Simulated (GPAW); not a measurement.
# free-standing square Eu monolayer, spacing 3.42 A: cost and accuracy of the plane-wave cutoff

Wanted: the cheapest choice of the plane-wave cutoff that holds the magnetic results of free-standing square Eu monolayer, spacing 3.42 A.

Method: PBE with U = 4.8 eV on Eu f; plane waves with GPAW's PAW setups, scalar-relativistic, in GPAW 26.7.0.

## Step 1: Set-up

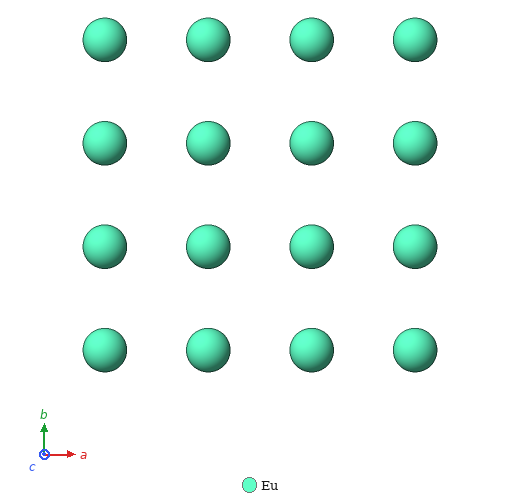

Start, viewed from above; europium green. 3×3×1 cells are drawn. Some periodic images of atoms are drawn too.

The cell holds 1 atom: 1 Eu. Its edges and angles: a = 3.420 Å, b = 3.420 Å, c = 14.000 Å, α = 90.0°, β = 90.0°, γ = 90.0°. model lattice. Vacuum lies along c.

## Step 2: Rung 1 (250 eV), start ferro +

The ladder starts at a low cutoff and climbs, to see from where on the results stand still.

File order1.py:

```python
import json
import numpy as np
from ase import Atoms
from ase.parallel import paropen, parprint
from gpaw import GPAW

atoms = Atoms(['Eu'],
    cell=[[3.42, 0.0, 0.0],
         [0.0, 3.42, 0.0],
         [0.0, 0.0, 14.0]],
    scaled_positions=[[0.0, 0.0, 0.5]],
    pbc=True,
    magmoms=[7.0])
atoms.calc = GPAW(mode={'name': 'pw', 'ecut': 250},
    xc='PBE',
    kpts={'size': (8, 8, 1), 'gamma': True},
    occupations={'name': 'fermi-dirac', 'width': 0.05},
    convergence={'density': 1e-05, 'energy': 1e-05},
    maxiter=200,
    eigensolver='davidson',
    setups={'Eu': ':f,4.8'},
    symmetry={'tolerance': 1e-4},
    txt='order1.txt')
e = atoms.get_potential_energy(force_consistent=True)
res = {'free_energy': e, 'energy_sigma0': atoms.get_potential_energy(), 'fermi_energy': atoms.calc.get_fermi_level()}
res['moments'] = atoms.get_magnetic_moments().tolist()
res['total'] = atoms.get_magnetic_moment()
parprint('site moments (muB):', np.round(res['moments'], 3))
parprint(f"total moment: {res['total']:.3f} muB")
parprint(f'free energy: {e:.6f} eV')
atoms.calc.write('order1.gpw')
with paropen('results.json', 'w') as f:
    json.dump(res, f)
```

The run is started by

```bash
$ OMP_NUM_THREADS=1 python3 order1.py > order1.log
```

Log:

```text
site moments (muB): [6.903]
total moment: 7.967 muB
free energy: -8.270737 eV

--- order1.txt ---
Input parameters:
  mode=PW(ecut=250),
  convergence={'density': 1e-05, 'energy': 1e-05},
  eigensolver=Davidson(niter=2),
  kpts=MonkhorstPack(size=(8, 8, 1), gamma=True),
  maxiter=200,
  occupations=Occupations(name='fermi-dirac', width=0.05),
  setups={'Eu': ':f,4.8'},
  symmetry=Symmetry(tolerance=0.0001),
  xc=XC(name='PBE')

Diagonalizing LCAO Hamiltonian
Converting LCAO to pw mode
   .-------.
  /|       |
 * |       |
 | |       |
 | |       |
 | |       |
 | |       |
 | |       |
 | |       |
 | |       |
 Eu|       |
 | |       |
 | |       |
 | |       |
 | |       |
 | |       |
 | |       |
 | .-------.
 |/       /
 *-------*

Atoms  # Å, Bohr magnetons
|   | symbol |        x |        y |        z |    initial magnetic moments |
|---|--------|----------|----------|----------|-----------------------------|
| 0 |     Eu | 0.000000 | 0.000000 | 7.000000 | ( 0.0000,  0.0000,  7.0000) |

Unit cell  # Å
| periodic |        x |        y |         z |   lengths |    angles |
|----------|----------|----------|-----------|-----------|-----------|
|      yes | 3.420000 | 0.000000 |  0.000000 |  3.420000 | 90.000000 |
|      yes | 0.000000 | 3.420000 |  0.000000 |  3.420000 | 90.000000 |
|      yes | 0.000000 | 0.000000 | 14.000000 | 14.000000 | 90.000000 |

Number of symmetries: 16

BZ-sampling:
  Number of BZ points: 64
  Number of IBZ points: 15

  Monkhorst-Pack size: [8, 8, 1]
  Monkhorst-Pack shift: [0.0625, 0.0625, 0.0]

Plane wave coefficients: 1483
Cutoff: 250.0 eV

Spin-components: 2 (collinear spins)
Bands:           19
Projectors:      8
Spin-degeneracy: 1
Datatype:        complex128

Parallelization:
  kpt:    1
  domain: 1
  band:   1

Density:
  Valence electrons: 17.0
  Components: 2
  Grid points: [14 14 54]
  Charge: 0.0  # |e|

Potential:
  Grid points: [14 14 54]

[... setups left out ...]
Reference energy: -295080.811612  # eV

eigensolver:
  Davidson
  Converge bands: occupied
  niter=2

density mixing:
  MSR1-Mixer
  Pratt-step length: 0.05
  Maximum mixing coefficient: 0.75
  Old densities: 10
  SVD Regularization: 0.005
  Good broyden scale: 1.0
  Trust region scale: 1.0
  Backstep threshold: 4.0
  History deletion threshold: 6.0
  Fourier metric: weight=20.0, sigma=0.015

occupation numbers:
  Fermi-Dirac:
    width: 0.0500  # eV

poisson solver:
  ecut: 2000.0  # eV

xc functional:
  name: PBE with 2 nearest neighbor stencil

convergence criteria:
- Maximum integral of absolute [dens]ity change: 1e-05 electrons / valence electron
- Maximum [total energy] change in last 3 cyles: 1e-05 eV / valence electron
- Maximum integral of absolute [eigenst]ate change: 4e-08 eV^2 / valence electron
maximum number of iterations: 200

SCF iterations
|iter     |      energy | eigst |  dens |  magmom |
|---------|-------------|-------|-------|---------|
|iter:   1|       0s |   -8.330766 | -0.78 |       |  +7.0164|
|iter:   2|       1s |   -8.312540 | -2.21 | -1.15 |  +7.0298|
|iter:   3|       2s |   -8.272498 | -2.11 | -1.18 |  +7.3691|
|iter:   4|       4s |   -8.254919 | -1.76 | -1.44 |  +7.4434|
|iter:   5|       5s |   -8.244094 | -2.79 | -1.71 |  +7.5155|
|iter:   6|       6s |   -8.250896 | -3.42 | -1.89 |  +7.6248|
|iter:   7|       7s |   -8.259392 | -3.38 | -1.99 |  +7.8496|
|iter:   8|       8s |   -8.260112 | -3.85 | -2.38 |  +7.8957|
|iter:   9|       9s |   -8.260190 | -3.95 | -2.71 |  +7.9643|
|iter:  10|      11s |   -8.260253c| -4.49 | -3.08 |  +7.9655|
|iter:  11|      12s |   -8.260278c| -4.93 | -3.46 |  +7.9656|
|iter:  12|      13s |   -8.260280c| -5.32 | -4.04 |  +7.9664|
|iter:  13|      14s |   -8.260280c| -5.70 | -4.60 |  +7.9667|
|iter:  14|      15s |   -8.260281c| -6.12 | -4.91 |  +7.9666|
|iter:  15|      17s |   -8.260280c| -6.47 | -5.28c|  +7.9667|
|iter:  16|      18s |   -8.260280c| -6.81 | -5.72c|  +7.9667|
|iter:  17|      19s |   -8.260280c| -7.15 | -6.04c|  +7.9667|
|iter:  18|      20s |   -8.260280c| -7.46c| -6.46c|  +7.9667|

Converged in 18 steps
Energy contributions relative to reference atoms: (reference = -295080.811612)

Energy contributions:
  Kinetic:          41.623029
  Coulomb:         -34.580263
  Zero:              0.351437
  External:          0.000000
  Xc:              -15.644026
  Entropy:          -0.020914
  Spinorbit:         0.000000
  ----------------------------
  Free energy:      -8.270737
  Extrapolated:     -8.260280

dipole moment: (-18.793386, -18.793386, -0.000001)  # |e|*Ang

Total magnetic moment: (0.000000, 0.000000, 7.966706)

Local magnetic moments
|        x |        y |        z |
|----------|----------|----------|
| 0.000000 | 0.000000 | 6.903415 |  # Eu   0

Fermi level: -0.356
Eigenvalues  # (at kpt = [0.000, 0.000, 0.000])
| band index |      eig [eV] | occ [0-1] |      eig [eV] | occ [0-1] |
|------------|---------------|-----------|---------------|-----------|
|          0 |       -41.732 |     1.000 |       -38.473 |     1.000 |
|        ... |               |           |               |           |
|          2 |       -20.268 |     1.000 |       -17.717 |     1.000 |
|          3 |       -20.268 |     1.000 |       -17.717 |     1.000 |
|          4 |        -3.794 |     1.000 |        -2.594 |     1.000 |
|          5 |        -2.325 |     1.000 |         0.433 |     0.000 |
|          6 |        -2.319 |     1.000 |         0.645 |     0.000 |
|          7 |        -2.229 |     1.000 |         0.747 |     0.000 |
|          8 |        -2.229 |     1.000 |         2.539 |     0.000 |
|          9 |        -2.167 |     1.000 |         3.589 |     0.000 |
|         10 |        -2.135 |     1.000 |         4.909 |     0.000 |
|         11 |        -2.135 |     1.000 |         5.093 |     0.000 |
|         12 |        -0.639 |     0.997 |         5.093 |     0.000 |
|         13 |        -0.360 |     0.517 |         6.414 |     0.000 |
|         14 |        -0.153 |     0.017 |         6.673 |     0.000 |
|         15 |         2.226 |     0.000 |         7.049 |     0.000 |
|         16 |         3.155 |     0.000 |         7.080 |     0.000 |
|        ... |               |           |               |           |
|         18 |         3.709 |     0.000 |         7.384 |     0.000 |

No gap
No difference between direct/indirect transitions
```

Wall time 25 s (1 MPI rank of Intel Xeon Platinum 8259CL at 2.50GHz (Skylake/Cascade Lake), shared host); peak memory 0.18 GiB.

Spin moment in the augmentation sphere by atom:

```csv
atom,spin moment in the augmentation sphere (μB)
Eu1,6.90
```

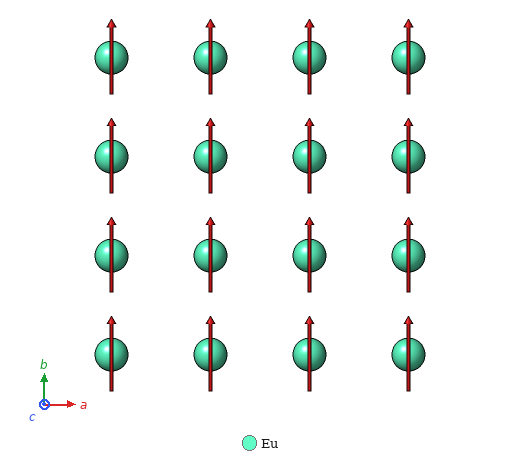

Spin moment in the augmentation sphere as arrows, the longest 6.90 μB. Up and down stand for the sign. Arrows give size and sign along the axis of quantisation, drawn up and down the page. 3×3×1 cells are drawn. Some periodic images of atoms are drawn too.

Read from the output:

| Item | Value |
| --- | --- |
| magnetization | 7.967 μB |
| final state | ferromagnetic |

After 18 cycles the largest moment stands at 6.90 μB.

## Step 3: Rung 1 (250 eV), start antiferro q=(0,1/2,0) +-

The second start gives the energy difference between the two end states, the quantity that is followed up the ladder. Its q is in fractions of the reciprocal vectors of the first run's cell.

order2.py is the script of step 2 with these lines changed:

```diff
@@ -6,12 +6,13 @@
 
-atoms = Atoms(['Eu'],
+atoms = Atoms(['Eu', 'Eu'],
     cell=[[3.42, 0.0, 0.0],
-         [0.0, 3.42, 0.0],
+         [0.0, 6.84, 0.0],
          [0.0, 0.0, 14.0]],
-    scaled_positions=[[0.0, 0.0, 0.5]],
+    scaled_positions=[[0.0, 0.0, 0.5],
+         [0.0, 0.5, 0.5]],
     pbc=True,
-    magmoms=[7.0])
+    magmoms=[7.0, -7.0])
 atoms.calc = GPAW(mode={'name': 'pw', 'ecut': 250},
     xc='PBE',
-    kpts={'size': (8, 8, 1), 'gamma': True},
+    kpts={'size': (8, 4, 1), 'gamma': True},
     occupations={'name': 'fermi-dirac', 'width': 0.05},
@@ -22,3 +23,3 @@
     symmetry={'tolerance': 1e-4},
-    txt='order1.txt')
+    txt='order2.txt')
 e = atoms.get_potential_energy(force_consistent=True)
@@ -30,3 +31,3 @@
 parprint(f'free energy: {e:.6f} eV')
-atoms.calc.write('order1.gpw')
+atoms.calc.write('order2.gpw')
 with paropen('results.json', 'w') as f:
```

The run is started by

```bash
$ OMP_NUM_THREADS=1 python3 order2.py > order2.log
```

Log:

```text
site moments (muB): [ 6.822 -6.822]
total moment: 0.001 muB
free energy: -16.409964 eV

--- order2.txt ---
Input parameters:
  mode=PW(ecut=250),
  convergence={'density': 1e-05, 'energy': 1e-05},
  eigensolver=Davidson(niter=2),
  kpts=MonkhorstPack(size=(8, 4, 1), gamma=True),
  maxiter=200,
  occupations=Occupations(name='fermi-dirac', width=0.05),
  setups={'Eu': ':f,4.8'},
  symmetry=Symmetry(tolerance=0.0001),
  xc=XC(name='PBE')

Diagonalizing LCAO Hamiltonian
Converting LCAO to pw mode
     .-------.
    /|       |
   / |       |
  /  |       |
 *   |       |
 |   |       |
 |   |       |
 |   |       |
 |   |       |
 |   |       |
 | Eu|       |
 |   |       |
 Eu  |       |
 |   |       |
 |   |       |
 |   |       |
 |   |       |
 |   .-------.
 |  /       /
 | /       /
 |/       /
 *-------*

Atoms  # Å, Bohr magnetons
|   | symbol |        x |        y |        z |    initial magnetic moments |
|---|--------|----------|----------|----------|-----------------------------|
| 0 |     Eu | 0.000000 | 0.000000 | 7.000000 | ( 0.0000,  0.0000,  7.0000) |
| 1 |     Eu | 0.000000 | 3.420000 | 7.000000 | ( 0.0000,  0.0000, -7.0000) |

Number of symmetries: 8

BZ-sampling:
  Number of BZ points: 32
  Number of IBZ points: 15

  Monkhorst-Pack size: [8, 4, 1]
  Monkhorst-Pack shift: [0.0625, 0.125, 0.0]

Plane wave coefficients: 2966
Cutoff: 250.0 eV

Spin-components: 2 (collinear spins)
Bands:           25
Projectors:      16
Spin-degeneracy: 1
Datatype:        complex128

Parallelization:
  kpt:    1
  domain: 1
  band:   1

Density:
  Valence electrons: 34.0
  Components: 2
  Grid points: [14 25 54]
[...]
|iter:  22|      64s |  -16.391008c| -6.85 | -6.46c|  +0.0006|
|iter:  23|      66s |  -16.391008c| -7.14 | -6.41c|  +0.0006|
|iter:  24|      69s |  -16.391008c| -7.38 | -6.06c|  +0.0006|
|iter:  25|      72s |  -16.391008c| -7.66c| -6.61c|  +0.0006|

Converged in 25 steps
Energy contributions relative to reference atoms: (reference = -590161.623223)

Energy contributions:
  Kinetic:          87.744211
  Coulomb:         -73.556424
  Zero:              0.653134
  External:          0.000000
  Xc:              -31.212973
  Entropy:          -0.037912
  Spinorbit:         0.000000
  ----------------------------
  Free energy:     -16.409964
  Extrapolated:    -16.391008

dipole moment: (-37.581662, -37.581637, -0.000001)  # |e|*Ang

Total magnetic moment: (0.000000, 0.000000, 0.000560)

Local magnetic moments
|        x |        y |         z |
|----------|----------|-----------|
| 0.000000 | 0.000000 |  6.822342 |  # Eu   0
| 0.000000 | 0.000000 | -6.822348 |  # Eu   1

Fermi level: -0.080
Eigenvalues  # (at kpt = [0.000, 0.000, 0.000])
| band index |      eig [eV] | occ [0-1] |      eig [eV] | occ [0-1] |
|------------|---------------|-----------|---------------|-----------|
|          0 |       -41.438 |     1.000 |       -41.438 |     1.000 |
|        ... |               |           |               |           |
|         10 |        -2.002 |     1.000 |        -2.003 |     1.000 |
|         11 |        -1.982 |     1.000 |        -1.982 |     1.000 |
|         12 |        -1.961 |     1.000 |        -1.963 |     1.000 |
|         13 |        -1.928 |     1.000 |        -1.928 |     1.000 |
[...]
|         21 |         1.326 |     0.000 |         1.325 |     0.000 |
|         22 |         1.916 |     0.000 |         1.917 |     0.000 |
|         23 |         3.250 |     0.000 |         3.250 |     0.000 |
|         24 |         3.534 |     0.000 |         3.534 |     0.000 |

No gap
No difference between direct/indirect transitions
```

It took 80 s on 1 MPI rank; peak memory 0.23 GiB.

Spin moment in the augmentation sphere by atom:

```csv
atom,spin moment in the augmentation sphere (μB)
Eu1,6.82
Eu2,-6.82
```

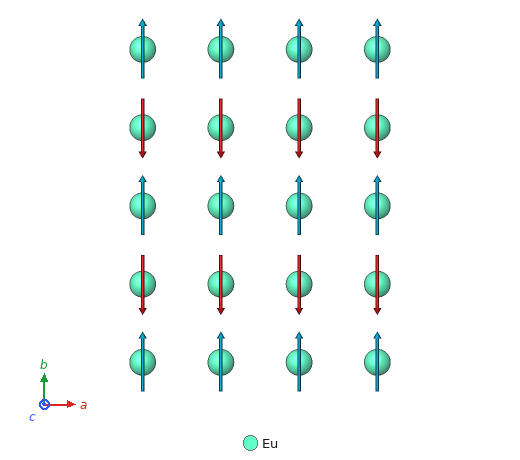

Spin moment in the augmentation sphere as arrows, the longest 6.82 μB. Up and down stand for the sign. Arrows give size and sign along the axis of quantisation, drawn up and down the page. The two directions have two colours. 3×2×1 cells are drawn. Some periodic images of atoms are drawn too.

Read from the output:

```
magnetization : 0 μB
final state   : antiferromagnetic
```

This start lies +65.8 meV a seeded atom from the first; its largest moment is 6.82 μB.

## Step 4: Rung 2 (325 eV), start ferro +

order1.py is the script of step 2 with these lines changed:

```diff
@@ -13,3 +13,3 @@
     magmoms=[7.0])
-atoms.calc = GPAW(mode={'name': 'pw', 'ecut': 250},
+atoms.calc = GPAW(mode={'name': 'pw', 'ecut': 325},
     xc='PBE',
```

The run is started by

```bash
$ OMP_NUM_THREADS=1 python3 order1.py > order1.log
```

Log:

```text
site moments (muB): [6.903]
total moment: 7.966 muB
free energy: -8.439856 eV

--- order1.txt ---
Input parameters:
  mode=PW(ecut=325),
  convergence={'density': 1e-05, 'energy': 1e-05},
  eigensolver=Davidson(niter=2),
  kpts=MonkhorstPack(size=(8, 8, 1), gamma=True),
  maxiter=200,
  occupations=Occupations(name='fermi-dirac', width=0.05),
  setups={'Eu': ':f,4.8'},
  symmetry=Symmetry(tolerance=0.0001),
[...]
|          5 |        -2.331 |     1.000 |         0.429 |     0.000 |
[...]
|         14 |        -0.149 |     0.016 |         6.666 |     0.000 |
|         15 |         2.229 |     0.000 |         7.050 |     0.000 |
|         16 |         3.157 |     0.000 |         7.072 |     0.000 |
|        ... |               |           |               |           |
|         18 |         3.714 |     0.000 |         7.379 |     0.000 |

No gap
No difference between direct/indirect transitions


[key lines of the parts left out:]
Free energy:      -8.439856
Converged in 23 steps
dipole moment: (-18.792597, -18.792597, -0.000001)  # |e|*Ang
Fermi level: -0.354
```

Run time: 47 s. Hardware: 1 MPI rank; peak memory 0.19 GiB.

Numbers from this step:

| Property | Result |
| --- | --- |
| magnetization | 7.966 μB |
| final state | ferromagnetic |
| largest moment | 6.903 μB |

The largest moment is that of rung 1, at 1.8 times its CPU time.

## Step 5: Rung 2 (325 eV), start antiferro q=(0,1/2,0) +-

order2.py is the script of step 3 with these lines changed:

```diff
@@ -14,3 +14,3 @@
     magmoms=[7.0, -7.0])
-atoms.calc = GPAW(mode={'name': 'pw', 'ecut': 250},
+atoms.calc = GPAW(mode={'name': 'pw', 'ecut': 325},
     xc='PBE',
```

The run is started by

```bash
$ OMP_NUM_THREADS=1 python3 order2.py > order2.log
```

Log:

```text
site moments (muB): [ 6.822 -6.822]
total moment: 0.000 muB
free energy: -16.748842 eV

--- order2.txt ---
Input parameters:
  mode=PW(ecut=325),
  convergence={'density': 1e-05, 'energy': 1e-05},
  eigensolver=Davidson(niter=2),
  kpts=MonkhorstPack(size=(8, 4, 1), gamma=True),
  maxiter=200,
  occupations=Occupations(name='fermi-dirac', width=0.05),
  setups={'Eu': ':f,4.8'},
  symmetry=Symmetry(tolerance=0.0001),
[...]
|         12 |        -1.971 |     1.000 |        -1.971 |     1.000 |
|         13 |        -1.937 |     1.000 |        -1.937 |     1.000 |
[...]
|         21 |         1.322 |     0.000 |         1.322 |     0.000 |
|         22 |         1.919 |     0.000 |         1.919 |     0.000 |
|         23 |         3.230 |     0.000 |         3.243 |     0.000 |
|         24 |         3.483 |     0.000 |         3.538 |     0.000 |

No gap
No difference between direct/indirect transitions


[key lines of the parts left out:]
Free energy:     -16.748842
Converged in 38 steps
dipole moment: (-37.579953, -37.579954, -0.000001)  # |e|*Ang
Fermi level: -0.076
```

Wall time 2.7 min (1 MPI rank); peak memory 0.28 GiB.

Read from the output:

```yaml
magnetization: 0 μB
final_state: antiferromagnetic
largest_moment: 6.822 μB
```

This start lies +65.4 meV a seeded atom from the first, a change of -0.3 meV since rung 1; its largest moment is 6.82 μB.

## Step 6: Rung 3 (400 eV), start ferro +

order1.py is the script of step 4 with these lines changed:

```diff
@@ -13,3 +13,3 @@
     magmoms=[7.0])
-atoms.calc = GPAW(mode={'name': 'pw', 'ecut': 325},
+atoms.calc = GPAW(mode={'name': 'pw', 'ecut': 400},
     xc='PBE',
```

The run is started by

```bash
$ OMP_NUM_THREADS=1 python3 order1.py > order1.log
```

Log:

```text
site moments (muB): [6.921]
total moment: 7.957 muB
free energy: -8.621615 eV

--- order1.txt ---
Input parameters:
  mode=PW(ecut=400),
  convergence={'density': 1e-05, 'energy': 1e-05},
  eigensolver=Davidson(niter=2),
  kpts=MonkhorstPack(size=(8, 8, 1), gamma=True),
  maxiter=200,
  occupations=Occupations(name='fermi-dirac', width=0.05),
  setups={'Eu': ':f,4.8'},
  symmetry=Symmetry(tolerance=0.0001),
[...]
|          5 |        -2.414 |     1.000 |         0.424 |     0.000 |
[...]
|         14 |        -0.144 |     0.015 |         6.621 |     0.000 |
|         15 |         2.236 |     0.000 |         7.019 |     0.000 |
|         16 |         3.161 |     0.000 |         7.019 |     0.000 |
|        ... |               |           |               |           |
|         18 |         3.725 |     0.000 |         7.319 |     0.000 |

No gap
No difference between direct/indirect transitions


[key lines of the parts left out:]
Free energy:      -8.621615
Converged in 23 steps
dipole moment: (-18.791713, -18.791713, -0.000001)  # |e|*Ang
Fermi level: -0.355
```

Wall time 45 s (1 MPI rank); peak memory 0.22 GiB.

Read from the output:

| Item | Value |
| --- | --- |
| magnetization | 7.957 μB |
| final state | ferromagnetic |
| largest moment | 6.921 μB |

The largest moment moves by +0.02 μB from rung 2, at 0.95 times its CPU time.

## Step 7: Rung 3 (400 eV), start antiferro q=(0,1/2,0) +-

order2.py is the script of step 5 with these lines changed:

```diff
@@ -14,3 +14,3 @@
     magmoms=[7.0, -7.0])
-atoms.calc = GPAW(mode={'name': 'pw', 'ecut': 325},
+atoms.calc = GPAW(mode={'name': 'pw', 'ecut': 400},
     xc='PBE',
```

The run is started by

```bash
$ OMP_NUM_THREADS=1 python3 order2.py > order2.log
```

Log:

```text
site moments (muB): [ 6.842 -6.842]
total moment: -0.000 muB
free energy: -17.115736 eV

--- order2.txt ---
Input parameters:
  mode=PW(ecut=400),
  convergence={'density': 1e-05, 'energy': 1e-05},
  eigensolver=Davidson(niter=2),
  kpts=MonkhorstPack(size=(8, 4, 1), gamma=True),
  maxiter=200,
  occupations=Occupations(name='fermi-dirac', width=0.05),
  setups={'Eu': ':f,4.8'},
  symmetry=Symmetry(tolerance=0.0001),
[...]
|         12 |        -2.051 |     1.000 |        -2.051 |     1.000 |
|         13 |        -2.021 |     1.000 |        -2.021 |     1.000 |
[...]
|         21 |         1.318 |     0.000 |         1.318 |     0.000 |
|         22 |         1.924 |     0.000 |         1.924 |     0.000 |
|         23 |         2.576 |     0.000 |         3.031 |     0.000 |
|         24 |         3.253 |     0.000 |         3.251 |     0.000 |

No gap
No difference between direct/indirect transitions


[key lines of the parts left out:]
Free energy:     -17.115736
Converged in 43 steps
dipole moment: (-37.578771, -37.578771, -0.000001)  # |e|*Ang
Fermi level: -0.072
```

Elapsed: 3.2 min, on 1 MPI rank; peak memory 0.33 GiB.

Read from the output:

```
magnetization  : 0 μB
final state    : antiferromagnetic
largest moment : 6.842 μB
```

This start lies +63.7 meV a seeded atom from the first, a change of -1.7 meV since rung 2; its largest moment is 6.84 μB.

(Continued in part 2 of 2.)

[Logs and program files are shortened in this print: banners, set-up blocks, solver, clock and traceback lines can be left out without a mark of their own.]

[Logs are printed without paths, hosts, clocks, repeated set-up lines and the standing remarks that a program may print on its own settings, such as how far it seeks lower states.]

[Hosts, paths, dates, database ids (printed as entryN), source tags and the programs' standing remarks are cut or masked in the printed files.]

[Where a cell is said to come from a database of computed structures, the database is the Materials Project.]
